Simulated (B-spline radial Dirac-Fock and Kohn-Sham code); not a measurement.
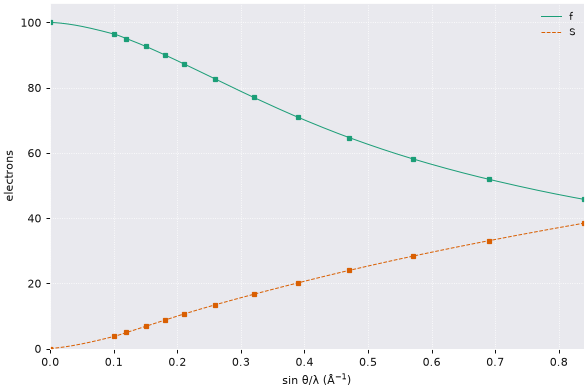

The X-ray form factor f and the incoherent scattering function S against sin θ/λ. The figure is for Lr³⁺ in the configuration [Rn] 5f13 7s1, which is not the ground configuration. Computed with a radial B-spline solver: the spherical Dirac–Fock density (average of configuration), S by Waller and Hartree.

Q: How many electrons does the species have?

A: 100, the value of f at zero angle.

Q: Where has f fallen to half its forward value?

A: Near sin θ/λ = 0.74 Å⁻¹.

Q: What is f at sin θ/λ = 1.03 Å⁻¹?

A: 39.7 electrons.
